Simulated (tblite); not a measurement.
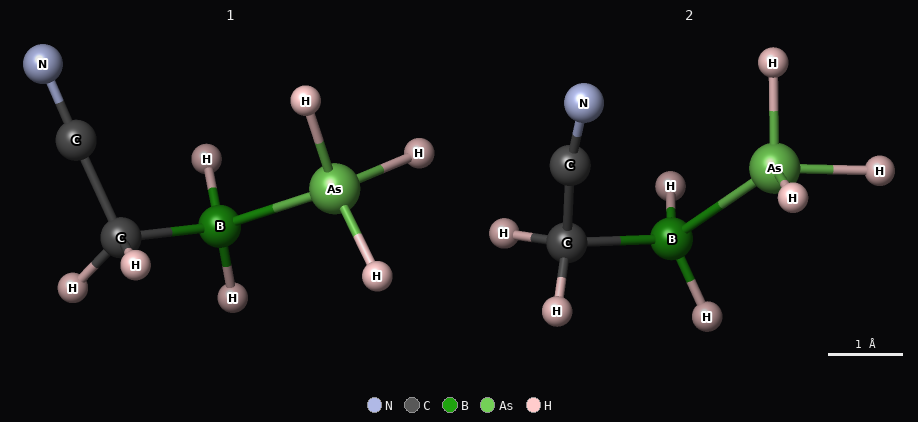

Two geometries of C2H7AsBN, drawn at one scale. One is the start of a relaxation, the other its converged end. A ball-and-stick model, seen at a tilt.

Level of theory: tblite, GFN2-xTB geometry optimisation, gas phase. 

Q: Which one is relaxed?

A: Structure 2 is the relaxed one. The largest move after the best rigid fit is that of the N atom, 1.67 Å. By element the largest moves are N 1.67 Å, H 1.31 Å, C 0.80 Å, As 0.40 Å, B 0.28 Å. Some distances before and after: As–C 3.604 → 2.845 Å, As–H 1.572 → 1.474 Å, As–H 1.580 → 1.489 Å, As–B 2.039 → 2.130 Å. Among the angles between lasting bonds that change: H–As–H 111.9° → 94.9°, B–As–H 110.0° → 123.4°, H–As–H 107.9° → 95.0°. Groups turn about B–C by about 65°, As–B by about 25°. After 88 geometry steps the energy has fallen by 0.988 eV.

Timing: the GFN2-xTB geometry optimisation behind this (12 atoms in its input) took 0.33 s (wall time) on one thread of Arm Neoverse V2, with a peak memory of 0.18 GiB. The host was shared with other jobs, which can slow a run.
